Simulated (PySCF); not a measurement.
# C₃H₅Cl₂NSi: what the fields show

Input

```
{"job": {"kind": "nmr", "xc": "PBE0", "basis": "pcSseg-1"}, "charge": 0, "multiplicity": 1}
N      1.982227     2.079610    -0.613572
C      1.728707     1.020956    -0.263455
C      1.381588    -0.300597     0.161961
Si    -0.347112    -0.801405    -0.501164
Cl    -0.780923    -2.637740     0.184442
C     -1.602021     0.475394     0.176922
Cl    -1.478337     0.536530     1.963348
H      1.383838    -0.320148     1.254625
H      2.148473    -0.992852    -0.189681
H     -0.381473    -0.764826    -1.961801
H     -1.399661     1.481353    -0.182871
H     -2.634107     0.223039    -0.054782
```

Command:

```sh
OMP_NUM_THREADS=1 python probes_run.py task.json out
```

Geometry: GFN2-xTB.

All numbers below come from PySCF 2.14.0, PBE0/pcSseg-1, SCF density, gas phase, non-relativistic.

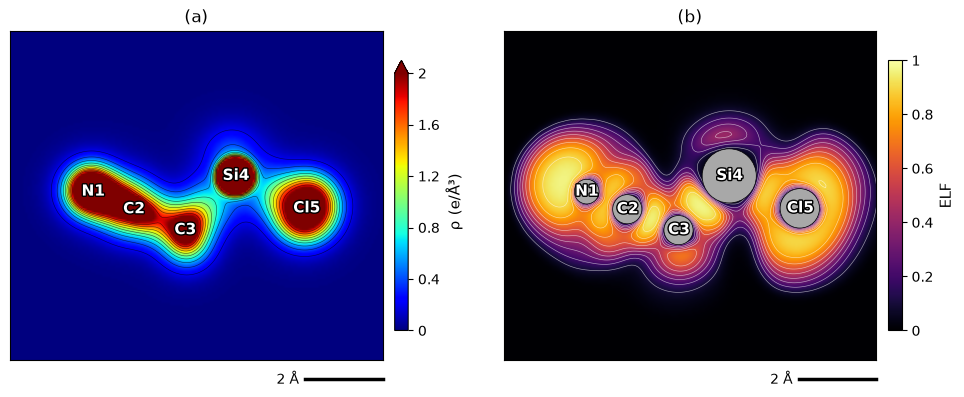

Figure 1. (a) electron density; (b) electron localisation function on the plane of atoms C3, Si4 and Cl5. Grey discs cover the atomic cores in the ELF map.

Q: What does the map show?

A:
- The plane passes through N, C, Si and Cl nuclei.
- C–N (1.14 Å): ρ is about 3.6 e/Å³ halfway; the ELF peaks at about 0.85 between the atoms: a multiple bond.
- C–C (1.43 Å): ρ at the midpoint is about 1.8 e/Å³; the ELF peaks at about 0.95 between the atoms, as expected for localised, covalent bonding.
- C–Si (1.92 Å): the density is about 0.9 e/Å³ at the midpoint; the ELF peaks at about 0.95 between the atoms: a covalent bond.
- Si–Cl (2.01 Å): the density is about 0.98 e/Å³ at the midpoint; the ELF peaks at about 0.90 between the atoms; a polar covalent bond.
- The ELF also peaks beside Cl5 and N1, away from the bonds: lone-pair regions.

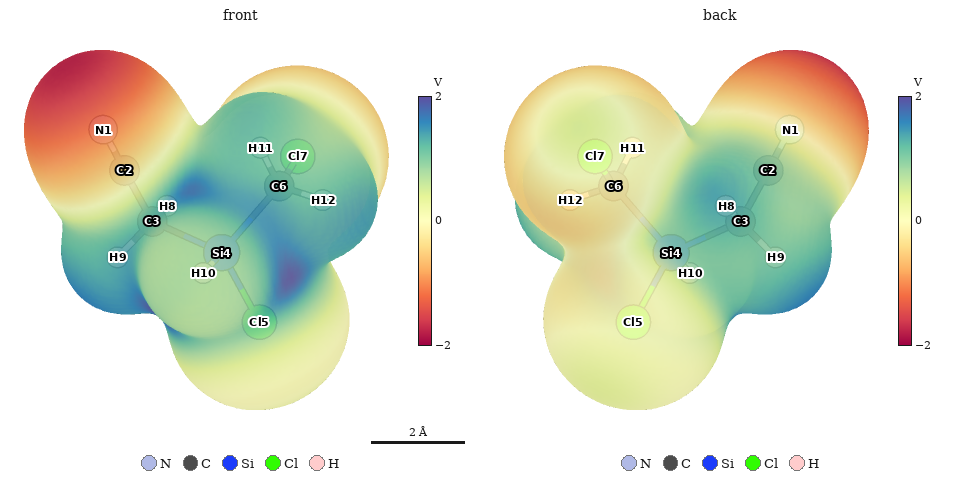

Figure 2. The electrostatic potential painted on the density surface at 0.002 e/bohr³, seen from the front and from behind; red is negative and blue positive.

Q: Where is the surface potential most negative and most positive?

A: The most negative region (about −1.8 V) lies over N1, the most positive (about +1.9 V) over Si4. Cl7 shows a σ-hole: about +0.4 V at the tip opposite its bond, against about −0.1 V on its flanks. N1 is a likely acceptor of a hydrogen bond.

Cost: the PBE0/pcSseg-1 NMR shielding run behind this (12 atoms in its input) took 46 s of wall time on one thread of Arm Neoverse N1, with a peak memory of 0.74 GiB. The host was shared with other jobs.
